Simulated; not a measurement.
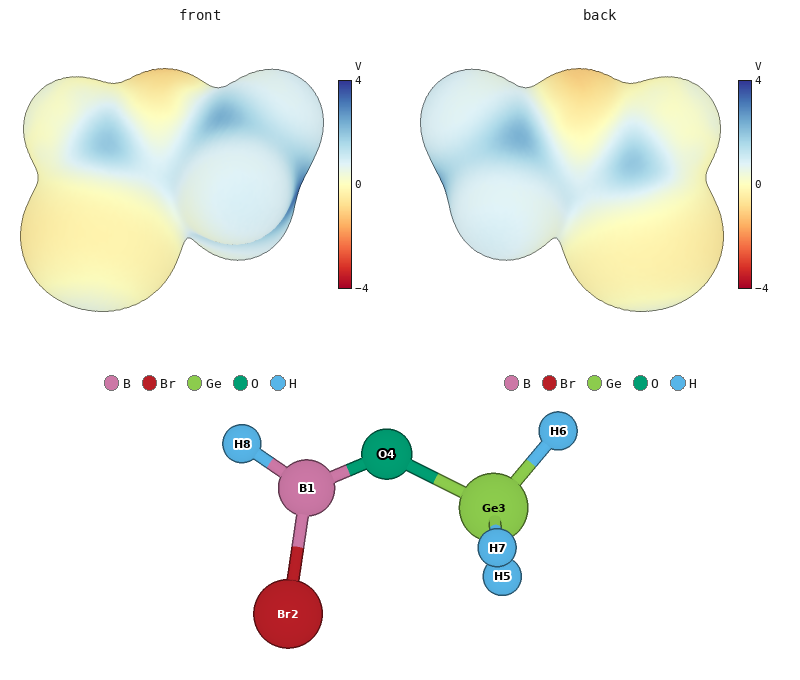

Figure. BBrGeH$_{4}$O (SMILES [GeH3][O]BBr). The molecular electrostatic potential painted on the density surface at 0.004 e/bohr³, seen from the front and from behind; red is negative and blue positive. The bare structure is drawn below in the same view.

Geometry: B3LYP-D3(BJ)/def2-SVP.

Computed with an electronic-structure code, isolated molecule in a Gaussian basis; Kohn-Sham density functional theory, functional PBE0.

The calculation's input:

```
crystal:
  periodic: [false, false, false]
  atoms:
    - symbol: B
      position_ang: [-0.049197, -1.670987, 1.193426]
    - symbol: Br
      position_ang: [-1.009686, -3.128209, 0.294549]
    - symbol: Ge
      position_ang: [0.808989, -0.567353, -1.308843]
    - symbol: O
      position_ang: [0.608651, -0.751673, 0.499216]
    - symbol: H
      position_ang: [-0.587710, -0.376091, -1.915785]
    - symbol: H
      position_ang: [1.676699, 0.692923, -1.423331]
    - symbol: H
      position_ang: [1.523668, -1.821976, -1.829308]
    - symbol: H
      position_ang: [-0.088965, -1.656873, 2.394890]
basis:
  gaussian:
    orbitals: def2-TZVPD
output: {forces: true, orbitals: {seedname: orbitals}}
hamiltonian:
  xc: {name: PBE0}
```

Run with:

```sh
dft run input.yaml --threads 2 --pin off --max-ram 4350MiB --events-out events.jsonl --progress --plain --runs-dir runs
```

**Describe the electrostatic potential map.**

The most negative region (about −1.0 V) lies over O4, the most positive (about +2.9 V) over Ge3. Br2 shows a σ-hole: about +0.5 V at the tip opposite its bond, against about −0.3 V on its flanks. O4 is a likely acceptor of a hydrogen bond.

Cost: the run behind this (8 atoms in its input) needed 30 s of wall time on 2 threads of Intel Xeon at 2.5 GHz (Skylake/Cascade Lake). The host was shared, so the time is rough. The program was a development build.
